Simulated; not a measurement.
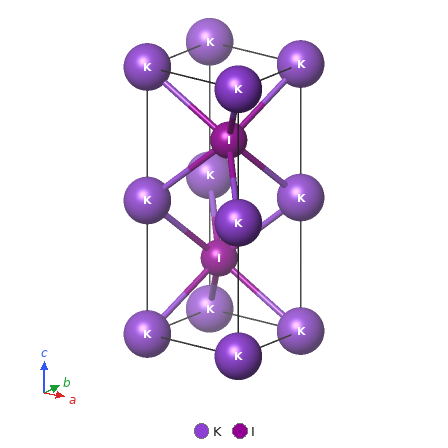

System: KI, space group P6_3/mmc (No. 194) (cell built by us, not taken from a database). The picture shows the cell.

Starting cell:
```yaml
crystal:
  lattice:
    - [4.83658, 0.00000, 0.00000]
    - [-2.41829, 4.18860, 0.00000]
    - [0.00000, 0.00000, 8.51803]
  atoms:
    - { symbol: K, position: [0.00000, 0.00000, 0.00000] }
    - { symbol: K, position: [0.00000, 0.00000, 0.50000] }
    - { symbol: I, position: [0.33333, 0.66667, 0.25000] }
    - { symbol: I, position: [0.66667, 0.33333, 0.75000] }
```

How it was computed, with an electronic-structure code: Born effective charges by linear response at the zone centre, in units of the proton charge, Cartesian axes of the given cell; DFT, PBEsol, plane waves, PAW. Level: PBEsol, no spin polarisation.

```
            setting   value
periodic directions       3
         potentials     PAW
        wave cutoff  420 eV
             k mesh   6×6×4
```

What does the calculation give for the mean Born effective charge of each atom? The cases: K 1; K 2; I 1; I 2.

All are equal in size, 1.14 e, and the charges add up to 0.00 e. The diagonal components of each atom differ by at most 0.07 e. The Born charge xx, in e, is 1.113 for K 1, 1.113 for K 2, −1.113 for I 1 and −1.113 for I 2. The Born charge zz, in e, is 1.185 for K 1, 1.185 for K 2, −1.185 for I 1 and −1.185 for I 2.

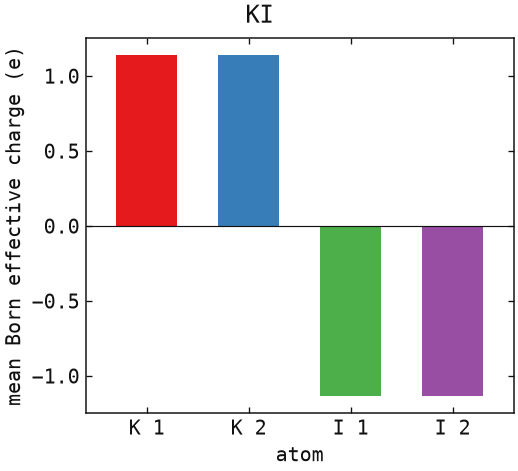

Cost: the PBEsol phonon run behind this needed 2.3 min on 2 threads of Arm Neoverse V2, with a peak memory of 1.4 GiB. Launch command: `dft run input.yaml --threads 2 --pin off --max-ram 2211MiB --backend cpu --events-out ev --progress --plain --runs-dir out`. The host was shared with other jobs. The program was a development build.
